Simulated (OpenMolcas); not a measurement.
## Run report: TaF₅, single-point calculation (part 1 of 2)

- system: TaF₅, SMILES F[Ta](F)(F)(F)F
- method: CASSCF/ANO-R1, sfX2C (OpenMolcas 26.06)

The geometry comes from this level: PBE0-D4/def2-TZVP.

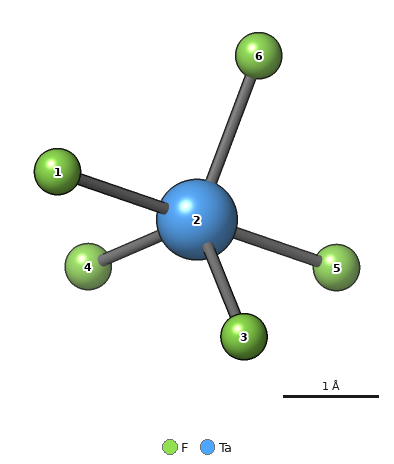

*The structure as given in the input (ball-and-stick view, seen at a tilt; atoms are numbered from 1 in the order of the input). Sticks mark near contacts.*

Bond lengths as drawn: F–Ta 1.85 to 1.88 Å.

### Input
```
* F5Ta CASSCF
>>> EXPORT MOLCAS_PRINT=2

&GATEWAY
  Coord
  input.xyz
  Basis
  ANO-R1
  Group
  NoSym
  RICD

&SEWARD

&RASSCF
  FileOrb
  $CurrDir/step2.RasOrb
  Spin
  1
  Nactel
  4 0 0
  Inactive
  57
  Ras2
  4
  OrbListing
  Nothing

&LOPROP
  NoField
```

### File input.xyz
```
6

F     -1.030170    -1.289830     0.890600
Ta     0.000080    -0.000050     0.000020
F      1.542230    -0.861760     0.535750
F     -0.806180    -0.458120    -1.596180
F      1.030090     1.290020    -0.890420
F     -0.736030     1.319740     1.060250
```

Launched with:
```bash
export MOLCAS_MEM=1860
pymolcas step4.inp > step4.log
```

### The program's output
```
--- Start Module: gateway ---

                                              &GATEWAY

                       available to each process: 1.9 GB of memory, 1 thread

++    Symmetry information:
      ---------------------

                    Character Table for C1

                             E
                    a        1  x, y, xy, Rz, z, xz, Ry, yz, Rx, I
--

++    Basis set information:
      ----------------------

      Basis set label: F.ANO-R...3S2P1D.

      Electronic valence basis set:
      ------------------
      Associated Effective Charge   9.000000 au
      Associated Actual Charge      9.000000 au
      Nuclear Model: Finite nucleus - Gaussian distribution
        Gaussian exponent, Xi/bohr**(-2):  5.35469E+08

      Shell  nPrim  nBasis  Cartesian Spherical Contaminant
         s      13       3        X
         p       8       2        X
         d       4       1                 X

      Basis set label: TA.ANO-R...7S5P4D2F.

      Electronic valence basis set:
      ------------------
      Associated Effective Charge  73.000000 au
      Associated Actual Charge     73.000000 au
      Nuclear Model: Finite nucleus - Gaussian distribution
        Gaussian exponent, Xi/bohr**(-2):  1.49593E+08

      Shell  nPrim  nBasis  Cartesian Spherical Contaminant
         s      25       7        X
         p      20       5        X
         d      15       4                 X
         f      10       2                 X

      Basis set label: F.ANO-R...3S2P1D.

      Electronic valence basis set:
      ------------------
      Associated Effective Charge   9.000000 au
      Associated Actual Charge      9.000000 au
      Nuclear Model: Finite nucleus - Gaussian distribution
        Gaussian exponent, Xi/bohr**(-2):  5.35469E+08

      Shell  nPrim  nBasis  Cartesian Spherical Contaminant
         s      13       3        X
         p       8       2        X
         d       4       1                 X
--

++    Molecular structure info:
      -------------------------

                    ************************************************
                    **** Cartesian Coordinates / bohr, angstrom ****
                    ************************************************

     Center  Label                x              y              z                     x              y              z
        1      F1              -1.946739      -2.437425       1.682990             -1.030170      -1.289830       0.890600
        2      TA2              0.000151      -0.000094       0.000038              0.000080      -0.000050       0.000020
        3      F3               2.914392      -1.628490       1.012421              1.542230      -0.861760       0.535750
        4      F4              -1.523459      -0.865721      -3.016343             -0.806180      -0.458120      -1.596180
        5      F5               1.946588       2.437784      -1.682650              1.030090       1.290020      -0.890420
        6      F6              -1.390895       2.493947       2.003582             -0.736030       1.319740       1.060250

                    ***************************************
                    *    InterNuclear Distances / bohr    *
                    ***************************************

               1 F1            2 TA2           3 F3            4 F4            5 F5            6 F6
    1 F1       0.000000
    2 TA2      3.544474        0.000000
    3 F3       4.973393        3.488466        0.000000
    4 F4       4.973244        3.488446        6.042126        0.000000
    5 F5       7.088949        3.544476        4.973393        4.973240        0.000000
    6 F6       4.972945        3.488473        6.042548        6.041903        4.972952        0.000000

                    *******************************************
                    *    InterNuclear Distances / angstrom    *
                    *******************************************

               1 F1            2 TA2           3 F3            4 F4            5 F5            6 F6
    1 F1       0.000000
    2 TA2      1.875655        0.000000
    3 F3       2.631806        1.846017        0.000000
    4 F4       2.631727        1.846006        3.197355        0.000000
    5 F5       3.751310        1.875656        2.631806        2.631725        0.000000
    6 F6       2.631569        1.846020        3.197579        3.197237        2.631573        0.000000
--

            Nuclear Potential Energy           1085.09070577 au

--- Stop Module: gateway /rc=_RC_ALL_IS_WELL_ ---
--- Module gateway spent 21 seconds ---

--- Start Module: seward ---

                                              &SEWARD

                       available to each process: 1.9 GB of memory, 1 thread

               SEWARD will generate:
                  Multipole Moment integrals up to order  2
                  Kinetic Energy integrals
                  Nuclear Attraction integrals (finite nuclei - Gaussian type)
                  One-Electron Hamiltonian integrals
                  Velocity integrals
                  Relativistic X2C integrals
                  Orbital angular momentum around (  0.0001  -0.0001   0.0000 )
                  Velocity quadrupole around (  0.0001  -0.0001   0.0000 )
                  Atomic mean-field integrals
                  RI decomposed two-electron repulsion integrals stored Cholesky style
                   - acCD auxiliary basis
                   - CD Threshold:   1.00E-04

                   Integrals are discarded if absolute value <: 1.00E-14
                   Integral cutoff threshold is set to       <: 1.00E-16

            Nuclear Potential Energy           1085.09070577 au

      Basis set specifications :
      Symmetry species         a
      Basis functions          126

--- Stop Module: seward /rc=_RC_ALL_IS_WELL_ ---
--- Module seward spent 11 seconds ---

--- Start Module: rasscf ---

                                              &RASSCF

                       available to each process: 1.9 GB of memory, 1 thread

      Header of the ONEINT file:
      --------------------------

      OrdInt status: non-squared

      Cartesian coordinates in angstrom:
      -----------------------------------------------------
      No.  Label        X            Y            Z
      -----------------------------------------------------
       1   F1        -1.03017000  -1.28983000   0.89060000
       2   TA2        0.00008000  -0.00005000   0.00002000
       3   F3         1.54223000  -0.86176000   0.53575000
       4   F4        -0.80618000  -0.45812000  -1.59618000
       5   F5         1.03009000   1.29002000  -0.89042000
       6   F6        -0.73603000   1.31974000   1.06025000
      -----------------------------------------------------
      Nuclear repulsion energy = 1085.09070577

++    Wave function specifications:
      -----------------------------

      Number of closed shell electrons         114
      Number of electrons in active shells       4
      Max number of holes in RAS1 space          0
      Max nr of electrons in RAS3 space          0
      Number of inactive orbitals               57
      Number of active orbitals                  4
      Number of secondary orbitals              65
      Spin quantum number                      0.0
      State symmetry                             1
--

++    Orbital specifications:
      -----------------------

      Symmetry species                           1
                                                 a
      Frozen orbitals                            0
      Inactive orbitals                         57
      Active orbitals                            4
      RAS1 orbitals                              0
      RAS2 orbitals                              4
      RAS3 orbitals                              0
      Secondary orbitals                        65
      Deleted orbitals                           0
      Number of basis functions                126
--

++    CI expansion specifications:
      ----------------------------

      Number of CSFs                            20
      Number of spin combinations               21
      Number of determinants                    36
      Number of root(s) required                 1
      Root chosen for geometry opt.              1
      CI root used                               1

      highest root included in the CI            1
      max. size of the explicit Hamiltonian     20
--

++    Optimization specifications:
      ----------------------------

      RASSCF algorithm: LK RI/DF
      Maximum number of macro iterations       200
      Maximum number of SX iterations          100
      Threshold for RASSCF energy            1.000E-08
      Threshold for max MO rotation          1.000E-01
      Threshold for max BLB element          1.000E-04
      Level shift parameter                  5.000E-01
      Make Quasi-Newton update
--

      The MO-coefficients are taken from the file:
      step2.RasOrb
      Title: RASSCF average (pseudo-natural) orbitals

      Total molecular charge    0.00

      ************************************************************************************************************************
      *                                            Wave function control section                                             *
      ************************************************************************************************************************

                                         RASSCF iterations: Energy and convergence statistics
                                         ----------------------------------------------------

          iter iter root      energy       change     param      element    value   shift minimum  type update hh:mm:ss
 Nr of preliminary CI iterations:   1
      Total energies have been shifted. Add               -16000.00 au
        1   1    7    1   -98.47347148    0.00E+00  -1.78E-04   55 100 1  2.72E-04*  0.00   0.00    SX    NO    0:00:01
        2   1    6    1   -98.47347169   -2.15E-07*  9.08E-05   56  89 1 -8.33E-05   0.00   0.00    SX    NO    0:00:00
        3   1    6    1   -98.47347173   -3.35E-08*  4.27E-05   55 100 1  6.96E-05   0.00   0.00    SX    NO    0:00:00
        4   1    6    1   -98.47347174   -1.07E-08*  3.93E-05   56  86 1  3.67E-05   0.00   0.00    SX    NO    0:00:00
        5   1    5    1   -98.47347174   -4.44E-09  -3.15E-05   55 100 1  2.68E-05   0.00   0.67    QN   YES    0:00:00
      Convergence after  5 iterations
        6   1    5    1   -98.47347174   -3.40E-09  -3.15E-05   34  93 1  4.94E-06   0.00   0.67    QN   YES    0:00:00

      ************************************************************************************************************************
                                                      Wave function printout:
                       occupation of active orbitals, and spin coupling of open shells (u,d: Spin up or down)
      ************************************************************************************************************************

      Note: transformation to natural orbitals
      has been made, which may change the order of the CSFs.

      printout of CI-coefficients larger than  0.05 for root  1
      energy=  -16098.473472
      conf/sym  1111     Coeff  Weight
             1  2200  -0.99085 0.98179
             8  2002   0.06792 0.00461
            10  udud   0.06022 0.00363
            12  0220   0.06792 0.00461
            15  uudd  -0.07131 0.00508

      Natural orbitals and occupation numbers for root  1
      sym 1:   1.981656   1.981657   0.018344   0.018342

      ************************************************************************************************************************
      *                                                    Final results                                                     *
      ************************************************************************************************************************

++    Final optimization conditions:
      ------------------------------

      Average CI energy                          -16098.47347174
      RASSCF energy for state  1                 -16098.47347174
      Super-CI energy                                -0.00000000
      RASSCF energy change                           -0.00000000
      Max change in MO coefficients              -3.003E-05
      Max non-diagonal density matrix element    -3.150E-05
      Maximum BLB matrix element                  4.935E-06
      (orbital pair  34,  93 in symmetry   1)
      Norm of electronic gradient            2.647E-05
--

      Final state energy(ies):
      ------------------------

::    RASSCF root number  1 Total energy: -16098.47347174
      Von Neumann Entropy (Root   1) =  0.15050

      Mulliken population analysis for root number:  1
      -----------------------------------------------

++    Molecular charges:
      ------------------
```

Run time: the OpenMolcas run behind this (6 atoms in its input) needed 43 s of wall time on one thread of Intel Xeon Platinum 8375C (Ice Lake). The host was shared, so the time is rough.
